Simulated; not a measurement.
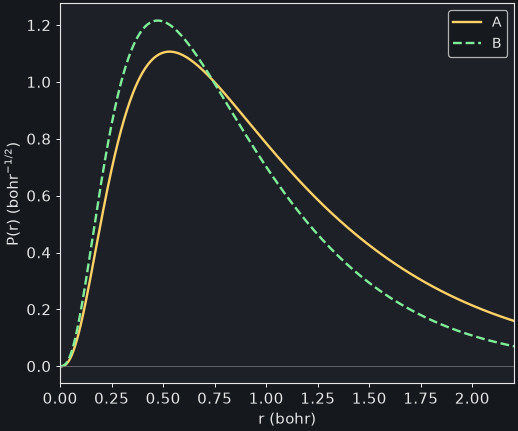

Two nuclei with the same 28 electrons, [Ar] 3d10, were computed: As⁵⁺; Ga³⁺. Method: scalar-relativistic Kohn-Sham, LDA (Slater exchange, VWN5 correlation), spin-polarised, spherical densities, finite nucleus; computed with the in-house radial solver.

The plot shows P(r) = r R(r) of the 3d down orbital in both runs (large components where relativistic).

### Assign A and B.

A is Ga³⁺ (⟨r⟩ = 0.787 bohr, eigenvalue −52.9 eV); B is As⁵⁺ (⟨r⟩ = 0.661 bohr, eigenvalue −107.6 eV). The larger nuclear charge pulls the orbital in.

Of two timed runs behind this, the shorter needed 5.3 s of wall time and the longer 5.4 s, on one thread (processor not recorded).
